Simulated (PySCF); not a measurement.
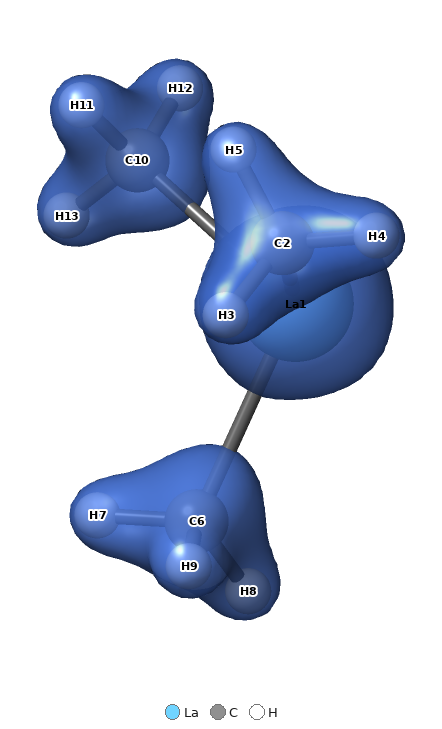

*C3H9La (La(CH3)3). Isosurface of the electron density at 0.8 e/Å³ (blue), seen at an oblique angle.*

Core potentials replace the inner electrons of La.

Theory: PySCF 2.14.0, RKS r2SCAN, La lcecp-1-SVP with ECP46, C def2-SVP, H def2-SVP; non-relativistic Hamiltonian with scalar-relativistic core potentials where named; density fitting.

The calculation's input:

```
mol = gto.M(atom='''
La    -0.00000     0.00000     0.99643
C      2.27523     0.00110    -0.01885
H      2.34420     0.76982    -0.81512
H      3.10297     0.21337     0.68851
H      2.51395    -0.96936    -0.49906
C     -1.13856     1.96986    -0.01885
H     -1.83879     1.64522    -0.81512
H     -1.73627     2.58056     0.68851
H     -0.41748     2.66183    -0.49906
C     -1.13666    -1.97095    -0.01885
H     -0.50541    -2.41504    -0.81512
H     -1.36670    -2.79394     0.68851
H     -2.09647    -1.69247    -0.49906''',
    basis={'La': 'lcecp-1-SVP', 'C': 'def2-SVP', 'H': 'def2-SVP'},
    ecp={'La': 'lcecp-1-SVP'},
    charge=0, spin=0)
mf = dft.RKS(mol, xc='R2SCAN')
mf.grids.atom_grid = (75, 302)  # f atoms: at least (60, 302), unpruned
mf = mf.density_fit()  # La AutoAux, C def2-universal-JKFIT, H def2-universal-JKFIT
mf.conv_tol = 1e-09; mf.max_cycle = 55
mf.kernel(dm0)
```

Run with:

```sh
OMP_NUM_THREADS=2 python run.py
```

> How is the density connected at this value?

At this value the surface falls into four separate pieces. It bridges the sampled C–H (1.11 Å) contacts, where the density stays above the isovalue. It is pinched off along the sampled C–La (2.49 Å) contacts. On the grid the lowest density along these lines, outside the cores, is 0.49 e/Å³ (C–La, 2.49 Å) and 1.7 e/Å³ (C–H, 1.11 Å).

Time and hardware: the PySCF run behind this (13 atoms in its input) took 96 s (wall time) on 2 threads of Intel Xeon Platinum 8259CL (Skylake/Cascade Lake). The host was shared with other jobs, which can slow a run.
